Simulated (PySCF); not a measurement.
```yaml
atoms:
  - { symbol: Al, position_ang: [0.1895, 0.3539, -2.1844] }
  - { symbol: O, position_ang: [0.4351, 0.7761, -0.3396] }
  - { symbol: C, position_ang: [1.2576, -0.1522, 0.4059] }
  - { symbol: C, position_ang: [0.2786, -1.0056, 1.2210] }
  - { symbol: C, position_ang: [-1.0987, -0.3672, 0.9693] }
  - { symbol: C, position_ang: [-0.7587, 1.0120, 0.4401] }
  - { symbol: H, position_ang: [1.9322, 0.4454, 1.0362] }
  - { symbol: H, position_ang: [1.8558, -0.7125, -0.3237] }
  - { symbol: H, position_ang: [0.2922, -2.0506, 0.8865] }
  - { symbol: H, position_ang: [0.5494, -0.9853, 2.2861] }
  - { symbol: H, position_ang: [-1.6395, -0.9295, 0.1956] }
  - { symbol: H, position_ang: [-1.7258, -0.3237, 1.8703] }
  - { symbol: H, position_ang: [-1.4943, 1.4607, -0.2388] }
  - { symbol: H, position_ang: [-0.4983, 1.7279, 1.2362] }
  - { symbol: F, position_ang: [1.6994, 0.6134, -2.8308] }
  - { symbol: F, position_ang: [-1.0626, 1.3925, -2.5586] }
  - { symbol: F, position_ang: [-0.2407, -1.2557, -2.0109] }
```

Geometry: PBE0-D3(BJ)/def2-SVP.

Computed with B3LYP/def2-SVPD, SCF density, gas phase in PySCF 2.14.0.

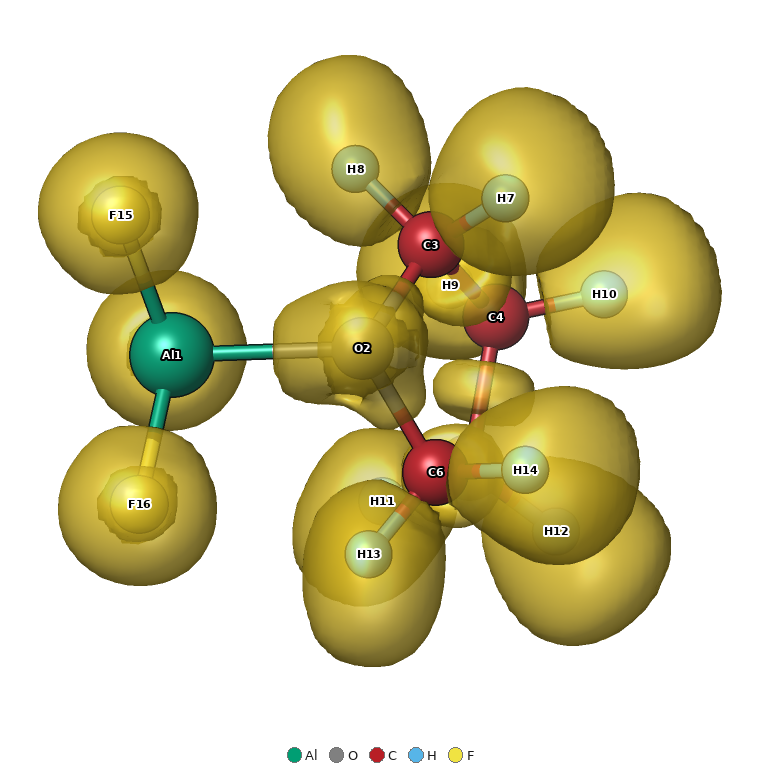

C4H8AlF3O. Isosurface of the ELF at 0.75 (yellow), seen at a tilt. Core shells and regions of very low density are left out.

### What do the ELF domains correspond to?

At this value the surface marks out three regions between bonded C–C atoms (shared pairs), eight regions around hydrogen nuclei, one region on O in which the atom's valence shell and bonds are merged and three regions wrapped around F (the valence shell of each). Along the contacts the grid gives the following. C–O (1.45 Å): the ELF peaks at about 0.90 between the atoms (a shared but strongly polarised pair). C–C (1.52 Å): the ELF peaks at about 0.95 between the atoms (a shared electron pair).

Time and hardware: the TDDFT B3LYP/def2-SVPD run behind this (17 atoms in its input) took 2.5 min of wall time on one thread of Intel Xeon at 2.7 GHz, with a peak memory of 1 GiB. The host was shared with other jobs, which can slow a run.
